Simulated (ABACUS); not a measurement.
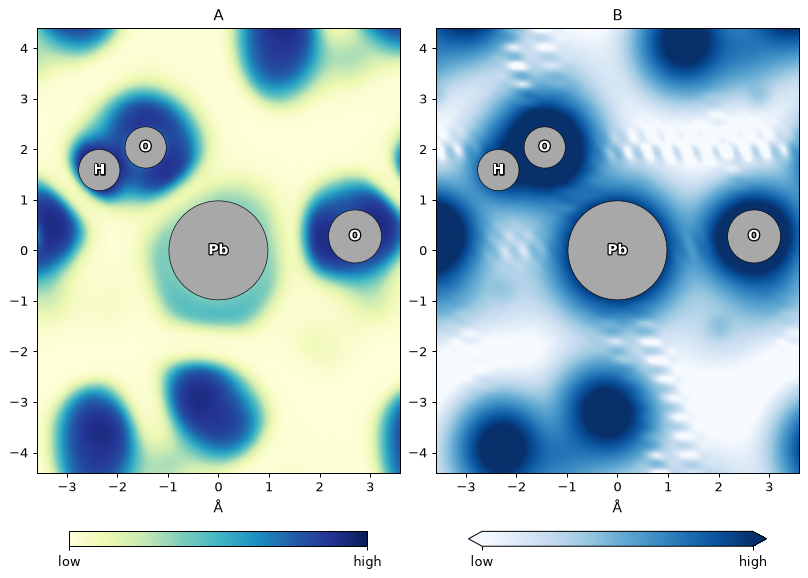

HPbNO4: 2 fields on the (010) plane of the conventional cell, with unlabelled colour scales. Grey discs cover the atomic cores.

Space group P2₁ (the symbol depends on the tolerance); a generated structure, not necessarily the stable one; changed on purpose from its base cell (strain along c = 0.06); not relaxed (largest force 1.2 eV/Å); computed pressure about −2 GPa in this cell.

All numbers below come from ABACUS 3.10.1, Kohn-Sham DFT of a periodic cell, PBE, PseudoDojo NC SR 0.4.1 PBE standard.

> Which field does each panel show? The fields are: electron localisation function and valence pseudo-density.

Panel A: electron localisation function. Panel B: valence pseudo-density. From the grid: O–H (1.02 Å): ρ at the midpoint is about 3.2 e/Å³; the ELF climbs to about 1 towards the hydrogen, as it does in any bond to H: an ordinary covalent bond to hydrogen.

Run time: the PBE single point behind this (14 atoms in its input) took 35 s (wall time) on 8 MPI ranks of AMD EPYC 7R43 (Zen 3). The host was shared with other jobs.
